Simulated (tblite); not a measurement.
## Geometry relaxation of CH6OSSi (part 1 of 2)

- system: CH6OSSi, SMILES CS[SiH2]O
- method: GFN2-xTB geometry optimisation, gas phase (tblite 0.8.0)

It belongs to a series of runs on one base structure; here: H on Si replaced by SCH3.

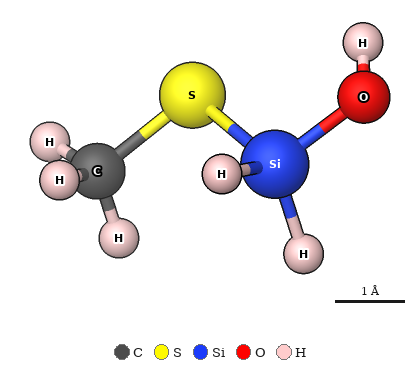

The starting structure (ball-and-stick view, seen at a tilt). Bond lengths as drawn: C–H 1.09 to 1.10 Å, C–S 1.80 Å, H–O 0.96 Å, H–Si 1.48 Å, O–Si 1.65 Å and S–Si 2.16 Å.

Input:
```
{"job": {"kind": "relax", "xc": "GFN2-xTB", "basis": "xTB"}, "charge": 0, "multiplicity": 1}
C     -1.763500     0.462500    -0.084100
S     -0.115200     0.924100    -0.632500
Si     1.131000    -0.560300     0.310600
O      2.667500    -0.184700    -0.160600
H     -2.031300    -0.542600    -0.418000
H     -1.857300     0.509000     1.004100
H     -2.491800     1.171900    -0.513500
H      0.991500    -0.455800     1.781300
H      0.746900    -1.902400    -0.182900
H      2.731100     0.583000    -0.725600
```

The first line tells a small driver script what to run in tblite; the rest is the geometry in Å.

Command:
```bash
OMP_NUM_THREADS=1 python <driver script> task.json out
```

Output:
```
step      E/eV     max force
  0    -389.37453    1.103
  1    -389.40754    0.504
  2    -389.42070    0.298
  3    -389.42486    0.281
  4    -389.42873    0.181
  5    -389.43003    0.100
  6    -389.43129    0.141
  7    -389.43208    0.123
  8    -389.43276    0.061
  9    -389.43321    0.073
 10    -389.43375    0.073
 11    -389.43450    0.113
 12    -389.43556    0.138
 13    -389.43679    0.119
 14    -389.43795    0.088
 15    -389.43888    0.084
 16    -389.43966    0.091
 17    -389.44019    0.069
 18    -389.44043    0.033
 19    -389.44054    0.031
 20    -389.44065    0.035
 21    -389.44081    0.049
 22    -389.44100    0.043
 23    -389.44115    0.037
 24    -389.44123    0.027
 25    -389.44130    0.028
 26    -389.44138    0.033
 27    -389.44148    0.033
 28    -389.44156    0.026
 29    -389.44162    0.026
 30    -389.44168    0.030
 31    -389.44174    0.028
 32    -389.44179    0.020
 33    -389.44181    0.011
 34    -389.44182    0.007
```

Trajectory as extended XYZ (Å, eV, eV/Å), 35 frames, from step=0 to step=34:
```
10
Properties=species:S:1:pos:R:3:forces:R:3 step=0 energy=-389.37453
C    -1.7635    0.4625   -0.0841   -0.9290  -0.0110   0.1580
S    -0.1152    0.9241   -0.6325    0.1670   0.0390  -0.0360
Si    1.1310   -0.5603    0.3106    0.5020  -0.2130   0.0840
O     2.6675   -0.1847   -0.1606   -1.0610  -0.1590   0.2570
H    -2.0313   -0.5426   -0.4180    0.1940   0.1370  -0.0140
H    -1.8573    0.5090    1.0041    0.2060   0.0180  -0.1650
H    -2.4918    1.1719   -0.5135    0.4720  -0.2490   0.0980
H     0.9915   -0.4558    1.7813    0.0830   0.0180  -0.4590
H     0.7469   -1.9024   -0.1829    0.1540   0.4230   0.1040
H     2.7311    0.5830   -0.7256    0.2120  -0.0030  -0.0260
10
Properties=species:S:1:pos:R:3:forces:R:3 step=1 energy=-389.40754
C    -1.7767    0.4624   -0.0819   -0.2800  -0.0860   0.1020
S    -0.1128    0.9246   -0.6330   -0.0080  -0.0640   0.0620
Si    1.1381   -0.5633    0.3118   -0.0300  -0.1590   0.1150
O     2.6524   -0.1870   -0.1570   -0.4790   0.1500  -0.0430
H    -2.0285   -0.5407   -0.4182    0.1180   0.0190  -0.0410
H    -1.8544    0.5093    1.0017    0.1450   0.0210  -0.0130
H    -2.4851    1.1683   -0.5121    0.1640  -0.0040  -0.0390
H     0.9927   -0.4556    1.7748    0.0760   0.0190  -0.3390
H     0.7491   -1.8964   -0.1814    0.1270   0.3090   0.0680
H     2.7341    0.5830   -0.7260    0.1670  -0.2070   0.1280
10
Properties=species:S:1:pos:R:3:forces:R:3 step=2 energy=-389.42070
C    -1.7864    0.4604   -0.0790    0.1310  -0.0620   0.0260
S    -0.1124    0.9233   -0.6317   -0.1090  -0.1190   0.1130
Si    1.1392   -0.5677    0.3148   -0.2970   0.0110   0.0270
O     2.6377   -0.1841   -0.1571   -0.1130  -0.0160   0.0300
H    -2.0251   -0.5397   -0.4192    0.0450  -0.0880  -0.0550
H    -1.8503    0.5098    1.0008    0.0830   0.0140   0.1040
H    -2.4797    1.1674   -0.5127   -0.0200   0.1190  -0.1000
H     0.9947   -0.4551    1.7654    0.0570   0.0270  -0.1260
H     0.7525   -1.8879   -0.1795    0.0730   0.1120   0.0030
H     2.7387    0.5782   -0.7231    0.1490   0.0020  -0.0210
10
Properties=species:S:1:pos:R:3:forces:R:3 step=3 energy=-389.42486
C    -1.7874    0.4589   -0.0777    0.1230  -0.0180  -0.0020
S    -0.1139    0.9211   -0.6295   -0.1010  -0.0840   0.0850
Si    1.1351   -0.5687    0.3159   -0.2650   0.0870  -0.0320
O     2.6313   -0.1841   -0.1561   -0.0250   0.0240  -0.0110
H    -2.0234   -0.5409   -0.4203    0.0250  -0.0860  -0.0400
H    -1.8478    0.5102    1.0022    0.0570   0.0040   0.0950
H    -2.4783    1.1689   -0.5144   -0.0060   0.0750  -0.0660
H     0.9962   -0.4545    1.7607    0.0380   0.0320  -0.0090
H     0.7547   -1.8836   -0.1789    0.0350   0.0050  -0.0320
H     2.7424    0.5774   -0.7230    0.1190  -0.0390   0.0120
10
Properties=species:S:1:pos:R:3:forces:R:3 step=4 energy=-389.42873
C    -1.7872    0.4574   -0.0765    0.0250  -0.0070   0.0030
S    -0.1175    0.9172   -0.6257   -0.0640   0.0200   0.0000
Si    1.1260   -0.5675    0.3160   -0.0960   0.1280  -0.0850
O     2.6234   -0.1834   -0.1555   -0.0170  -0.0050   0.0080
H    -2.0210   -0.5437   -0.4223    0.0080  -0.0290   0.0000
H    -1.8439    0.5107    1.0054    0.0200  -0.0110   0.0260
H    -2.4761    1.1713   -0.5171    0.0330  -0.0050  -0.0050
H     0.9986   -0.4531    1.7561    0.0120   0.0360   0.1070
H     0.7576   -1.8795   -0.1792   -0.0080  -0.0960  -0.0650
H     2.7490    0.5752   -0.7224    0.0870  -0.0300   0.0100
10
Properties=species:S:1:pos:R:3:forces:R:3 step=5 energy=-389.43003
C    -1.7867    0.4566   -0.0760   -0.0270  -0.0090   0.0110
S    -0.1198    0.9163   -0.6245   -0.0420   0.0770  -0.0460
Si    1.1213   -0.5650    0.3147   -0.0340   0.0730  -0.0520
O     2.6202   -0.1834   -0.1550   -0.0130   0.0020   0.0020
H    -2.0200   -0.5451   -0.4229    0.0030  -0.0030   0.0170
H    -1.8422    0.5106    1.0069    0.0060  -0.0180  -0.0050
H    -2.4749    1.1721   -0.5182    0.0420  -0.0360   0.0190
H     0.9996   -0.4521    1.7561    0.0040   0.0340   0.0920
H     0.7585   -1.8795   -0.1804   -0.0130  -0.0800  -0.0580
H     2.7528    0.5741   -0.7220    0.0740  -0.0400   0.0190
10
Properties=species:S:1:pos:R:3:forces:R:3 step=6 energy=-389.43129
C    -1.7868    0.4555   -0.0751   -0.0450  -0.0130   0.0150
S    -0.1229    0.9172   -0.6243   -0.0190   0.1150  -0.0790
Si    1.1158   -0.5615    0.3127    0.0200  -0.0090   0.0020
O     2.6167   -0.1834   -0.1544   -0.0150  -0.0120   0.0120
H    -2.0189   -0.5466   -0.4232   -0.0040   0.0110   0.0290
H    -1.8403    0.5102    1.0082   -0.0080  -0.0230  -0.0220
H    -2.4728    1.1722   -0.5189    0.0220  -0.0460   0.0330
H     1.0007   -0.4503    1.7577   -0.0030   0.0300   0.0330
H     0.7592   -1.8809   -0.1826   -0.0110  -0.0240  -0.0360
H     2.7582    0.5721   -0.7213    0.0630  -0.0280   0.0120
10
Properties=species:S:1:pos:R:3:forces:R:3 step=7 energy=-389.43208
C    -1.7874    0.4545   -0.0743   -0.0230  -0.0090   0.0080
S    -0.1254    0.9198   -0.6256   -0.0020   0.1000  -0.0720
Si    1.1125   -0.5594    0.3115    0.0280  -0.0440   0.0280
O     2.6144   -0.1836   -0.1539   -0.0040  -0.0160   0.0130
H    -2.0183   -0.5474   -0.4229   -0.0070   0.0060   0.0290
H    -1.8393    0.5095    1.0088   -0.0140  -0.0230  -0.0160
H    -2.4712    1.1715   -0.5188   -0.0120  -0.0370   0.0320
H     1.0014   -0.4486    1.7594   -0.0090   0.0260  -0.0160
H     0.7594   -1.8822   -0.1848   -0.0080   0.0230  -0.0180
H     2.7629    0.5704   -0.7207    0.0520  -0.0260   0.0120
10
Properties=species:S:1:pos:R:3:forces:R:3 step=8 energy=-389.43276
C    -1.7880    0.4536   -0.0735    0.0130   0.0010  -0.0040
S    -0.1277    0.9240   -0.6280    0.0150   0.0460  -0.0370
Si    1.1098   -0.5581    0.3108    0.0170  -0.0370   0.0250
O     2.6124   -0.1841   -0.1531    0.0100  -0.0220   0.0150
H    -2.0180   -0.5481   -0.4220   -0.0070  -0.0060   0.0230
H    -1.8387    0.5084    1.0092   -0.0140  -0.0200  -0.0020
H    -2.4703    1.1703   -0.5181   -0.0510  -0.0190   0.0250
H     1.0018   -0.4464    1.7606   -0.0150   0.0220  -0.0520
H     0.7595   -1.8830   -0.1871   -0.0080   0.0580  -0.0040
H     2.7682    0.5683   -0.7199    0.0410  -0.0240   0.0120
10
Properties=species:S:1:pos:R:3:forces:R:3 step=9 energy=-389.43321
C    -1.7882    0.4530   -0.0731    0.0300   0.0090  -0.0120
S    -0.1289    0.9275   -0.6303    0.0220  -0.0040  -0.0010
Si    1.1084   -0.5577    0.3106    0.0030  -0.0030   0.0030
O     2.6114   -0.1849   -0.1523    0.0230  -0.0230   0.0140
H    -2.0179   -0.5487   -0.4210   -0.0020  -0.0110   0.0150
H    -1.8386    0.5073    1.0093   -0.0080  -0.0160   0.0050
H    -2.4706    1.1691   -0.5171   -0.0690  -0.0100   0.0200
H     1.0017   -0.4447    1.7606   -0.0200   0.0210  -0.0580
H     0.7593   -1.8826   -0.1888   -0.0110   0.0630  -0.0010
H     2.7723    0.5664   -0.7191    0.0320  -0.0260   0.0140
10
Properties=species:S:1:pos:R:3:forces:R:3 step=10 energy=-389.43375
C    -1.7879    0.4526   -0.0730    0.0300   0.0130  -0.0140
S    -0.1297    0.9314   -0.6329    0.0210  -0.0540   0.0350
Si    1.1071   -0.5572    0.3103   -0.0060   0.0430  -0.0300
O     2.6107   -0.1863   -0.1511    0.0360  -0.0240   0.0130
H    -2.0179   -0.5496   -0.4195    0.0080  -0.0100   0.0050
H    -1.8387    0.5057    1.0096    0.0030  -0.0080   0.0070
H    -2.4724    1.1674   -0.5156   -0.0710  -0.0060   0.0160
H     1.0012   -0.4422    1.7596   -0.0250   0.0200  -0.0460
H     0.7588   -1.8809   -0.1907   -0.0180   0.0540  -0.0020
H     2.7776    0.5638   -0.7179    0.0220  -0.0270   0.0160
10
Properties=species:S:1:pos:R:3:forces:R:3 step=11 energy=-389.43450
C    -1.7872    0.4523   -0.0729    0.0110   0.0120  -0.0090
S    -0.1304    0.9358   -0.6359    0.0090  -0.0930   0.0640
Si    1.1052   -0.5556    0.3093   -0.0080   0.0870  -0.0620
O     2.6105   -0.1887   -0.1492    0.0510  -0.0230   0.0100
H    -2.0176   -0.5508   -0.4173    0.0230  -0.0030  -0.0080
H    -1.8387    0.5033    1.0099    0.0190   0.0030   0.0030
H    -2.4762    1.1648   -0.5130   -0.0560  -0.0080   0.0140
H     0.9999   -0.4383    1.7572   -0.0310   0.0190  -0.0230
H     0.7577   -1.8775   -0.1935   -0.0280   0.0330  -0.0070
H     2.7856    0.5595   -0.7159    0.0120  -0.0280   0.0180
10
Properties=species:S:1:pos:R:3:forces:R:3 step=12 energy=-389.43556
C    -1.7862    0.4519   -0.0729   -0.0260   0.0030   0.0050
S    -0.1314    0.9409   -0.6393   -0.0200  -0.1080   0.0770
Si    1.1025   -0.5518    0.3068    0.0050   0.1110  -0.0820
O     2.6110   -0.1929   -0.1460    0.0620  -0.0190   0.0050
H    -2.0166   -0.5527   -0.4141    0.0400   0.0070  -0.0260
H    -1.8382    0.4998    1.0104    0.0390   0.0190  -0.0010
H    -2.4828    1.1606   -0.5088   -0.0230  -0.0130   0.0100
H     0.9974   -0.4320    1.7529   -0.0390   0.0180   0.0060
H     0.7555   -1.8715   -0.1978   -0.0400   0.0070  -0.0130
H     2.7979    0.5524   -0.7124    0.0020  -0.0250   0.0180
10
Properties=species:S:1:pos:R:3:forces:R:3 step=13 energy=-389.43679
C    -1.7857    0.4514   -0.0726   -0.0630  -0.0130   0.0230
S    -0.1331    0.9454   -0.6422   -0.0550  -0.0810   0.0610
Si    1.0993   -0.5456    0.3026    0.0310   0.0910  -0.0700
O     2.6127   -0.1984   -0.1420    0.0640  -0.0130   0.0000
H    -2.0146   -0.5548   -0.4108    0.0510   0.0100  -0.0440
H    -1.8369    0.4959    1.0110    0.0540   0.0340   0.0010
H    -2.4913    1.1553   -0.5035    0.0170  -0.0160   0.0040
H     0.9935   -0.4240    1.7475   -0.0450   0.0160   0.0270
H     0.7520   -1.8638   -0.2032   -0.0500  -0.0120  -0.0160
H     2.8131    0.5434   -0.7079   -0.0030  -0.0160   0.0120
10
Properties=species:S:1:pos:R:3:forces:R:3 step=14 energy=-389.43795
C    -1.7863    0.4505   -0.0719   -0.0740  -0.0290   0.0370
S    -0.1359    0.9482   -0.6439   -0.0790  -0.0210   0.0200
Si    1.0969   -0.5385    0.2976    0.0540   0.0290  -0.0270
O     2.6155   -0.2039   -0.1382    0.0530  -0.0090  -0.0010
H    -2.0118   -0.5568   -0.4085    0.0470   0.0030  -0.0530
H    -1.8346    0.4928    1.0118    0.0540   0.0400   0.0130
H    -2.4992    1.1500   -0.4984    0.0440  -0.0120  -0.0030
H     0.9890   -0.4161    1.7425   -0.0460   0.0130   0.0280
H     0.7479   -1.8562   -0.2085   -0.0510  -0.0130  -0.0140
H     2.8274    0.5346   -0.7035   -0.0010  -0.0010   0.0010
10
Properties=species:S:1:pos:R:3:forces:R:3 step=15 energy=-389.43888
C    -1.7880    0.4492   -0.0707   -0.0540  -0.0370   0.0380
S    -0.1396    0.9498   -0.6447   -0.0740   0.0340  -0.0200
Si    1.0960   -0.5325    0.2933    0.0570  -0.0350   0.0200
O     2.6187   -0.2083   -0.1353    0.0350  -0.0040  -0.0020
H    -2.0087   -0.5583   -0.4079    0.0310  -0.0130  -0.0500
H    -1.8318    0.4913    1.0127    0.0410   0.0350   0.0280
H    -2.5046    1.1459   -0.4947    0.0450  -0.0030  -0.0100
H     0.9845   -0.4098    1.7390   -0.0420   0.0100   0.0120
H     0.7437   -1.8505   -0.2128   -0.0440   0.0000  -0.0070
H     2.8385    0.5277   -0.7001    0.0040   0.0120  -0.0090
10
Properties=species:S:1:pos:R:3:forces:R:3 step=16 energy=-389.43966
C    -1.7902    0.4475   -0.0689   -0.0150  -0.0330   0.0290
S    -0.1441    0.9515   -0.6456   -0.0410   0.0590  -0.0410
Si    1.0963   -0.5281    0.2901    0.0380  -0.0680   0.0470
O     2.6222   -0.2120   -0.1330    0.0150   0.0020  -0.0040
H    -2.0055   -0.5599   -0.4085    0.0110  -0.0260  -0.0360
H    -1.8285    0.4908    1.0142    0.0220   0.0210   0.0380
H    -2.5082    1.1426   -0.4919    0.0320   0.0050  -0.0120
H     0.9800   -0.4044    1.7364   -0.0350   0.0060  -0.0070
H     0.7393   -1.8458   -0.2165   -0.0350   0.0150   0.0000
H     2.8475    0.5224   -0.6975    0.0070   0.0180  -0.0140
10
Properties=species:S:1:pos:R:3:forces:R:3 step=17 energy=-389.44019
C    -1.7921    0.4456   -0.0671    0.0190  -0.0210   0.0130
S    -0.1481    0.9537   -0.6469    0.0030   0.0440  -0.0340
Si    1.0971   -0.5258    0.2884    0.0100  -0.0550   0.0410
O     2.6252   -0.2145   -0.1314   -0.0030   0.0090  -0.0070
H    -2.0029   -0.5616   -0.4096   -0.0030  -0.0280  -0.0150
H    -1.8258    0.4909    1.0160    0.0050   0.0050   0.0330
H    -2.5101    1.1402   -0.4901    0.0180   0.0050  -0.0080
H     0.9760   -0.4004    1.7346   -0.0280   0.0040  -0.0150
H     0.7354   -1.8424   -0.2192   -0.0260   0.0210   0.0040
H     2.8542    0.5189   -0.6958    0.0060   0.0160  -0.0120
10
Properties=species:S:1:pos:R:3:forces:R:3 step=18 energy=-389.44043
C    -1.7926    0.4445   -0.0661    0.0310  -0.0100   0.0030
S    -0.1498    0.9554   -0.6480    0.0270   0.0130  -0.0140
Si    1.0977   -0.5256    0.2882   -0.0070  -0.0190   0.0160
O     2.6265   -0.2155   -0.1309   -0.0120   0.0110  -0.0070
H    -2.0019   -0.5628   -0.4104   -0.0050  -0.0180   0.0000
H    -1.8245    0.4910    1.0173   -0.0010  -0.0050   0.0180
H    -2.5105    1.1392   -0.4894    0.0140  -0.0020  -0.0010
H     0.9737   -0.3985    1.7337   -0.0240   0.0030  -0.0100
H     0.7331   -1.8406   -0.2204   -0.0240   0.0150   0.0030
H     2.8572    0.5176   -0.6953    0.0020   0.0100  -0.0070
```

Cost: the GFN2-xTB geometry optimisation behind this (10 atoms in its input) needed 0.24 s on one thread of Arm Neoverse N1, with a peak memory of 0.18 GiB. The host was shared with other jobs.
